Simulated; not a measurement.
# CClFGe (SMILES [F][Ge]#[C]Cl) (triplet): what the fields show

Input

```
crystal:
  periodic: [false, false, false]
  atoms:
    - {symbol: C, position_ang: [1.391835, -0.728319, 0.201174]}
    - {symbol: Cl, position_ang: [2.014029, -0.642247, -1.342947]}
    - {symbol: F, position_ang: [0.647496, -0.562205, 2.868985]}
    - {symbol: Ge, position_ang: [1.833184, 0.237082, 1.850882]}
basis:
  gaussian:
    orbitals: def2-TZVPD
magnetization:
  spin_polarized: true
  initial_magnetization: 2
hamiltonian:
  xc: pbe0
output: {forces: true, orbitals: {seedname: orbitals}}
```

Run with:

```sh
dft run input.yaml --threads 1 --pin off --max-ram 2610MiB --events-out events.jsonl --progress --plain --runs-dir runs
```

Geometry: PBE0-D3(BJ)/def2-SVP.

Method: isolated molecule in a Gaussian basis; Kohn-Sham density functional theory, functional PBE0.

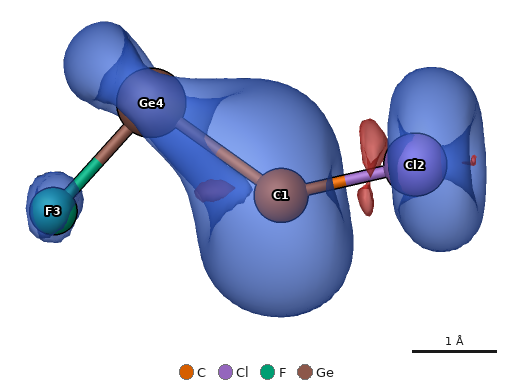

Figure 1. Isosurfaces of the spin density at +0.03 (blue) and −0.03 e/Å³ (red), seen at a tilt.

Which atoms carry the spin?

The unpaired spin (2 electrons) lies mostly on C1 (about 1.2), Ge4 (about 0.4) and Cl2 (about 0.3), in electrons by Hirshfeld's partition.

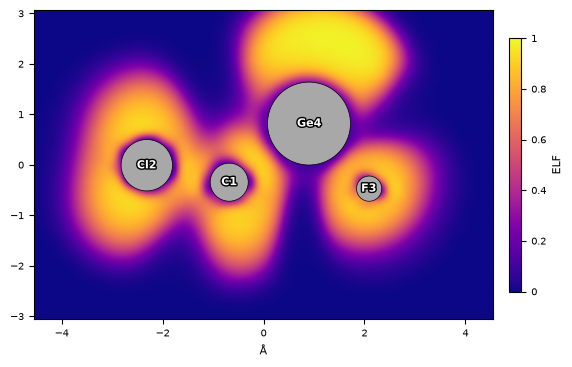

Figure 2. Electron localisation function on the molecular plane. Grey discs cover the atomic cores.

Interpret the plot.

The plane passes through C, Cl, F and Ge nuclei. C–Cl (1.67 Å): the ELF peaks at about 0.85 between the atoms (a covalent bond). Ge–F (1.76 Å): the ELF peaks at about 0.80 in the valence shell of F, 0.5 Å from its nucleus, and is about 0.20 at the midpoint. C–Ge (1.96 Å): the ELF peaks at about 0.90 in the valence shell of C, 0.7 Å from its nucleus, and is about 0.55 at the midpoint. The ELF also peaks beside C1, F3 and Cl2, away from the bonds: non-bonding electrons, paired or unpaired.

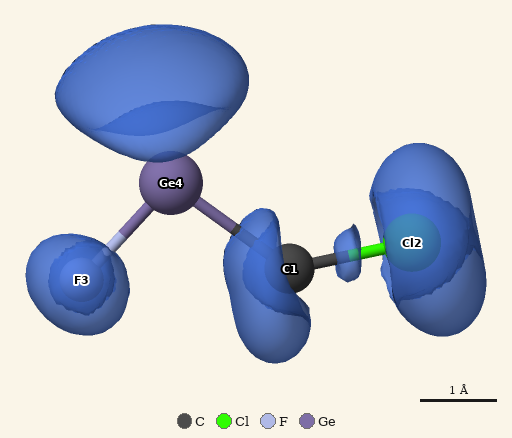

Figure 3. Isosurface of the ELF at 0.8 (blue), seen across its widest extent. Core shells and regions of very low density are left out.

Describe the localisation domains.

The surface consists of one region between bonded C–Cl atoms (shared pairs), one ring or bowl of non-bonding electrons around Cl, one lobe on Ge, pointing away from the bonds (non-bonding electrons), one region wrapped around C (its valence shell) and one region wrapped around F (its valence shell).

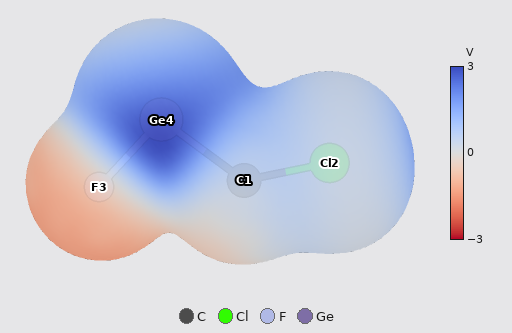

Figure 4. The molecular electrostatic potential painted on the density surface at 0.004 e/bohr³, seen across its widest extent; red is negative and blue positive.

Which sites attract a positive test charge, and which a negative one?

A positive charge is drawn to the negative regions and a negative charge to the positive ones. The most negative region (about −1.4 V) lies over F3, the most positive (about +2.9 V) over Ge4. Cl2 shows a σ-hole: about +1.5 V at the tip opposite its bond, against about +0.3 V on its flanks.

How polar is the molecule by this calculation?

Its dipole moment is 2.23 D.

Run time: the run behind this (4 atoms in its input) took 33 s of wall time on one thread of Intel Xeon at 2.5 GHz (Skylake/Cascade Lake). The host was shared, so the time is rough. The program was a development build.
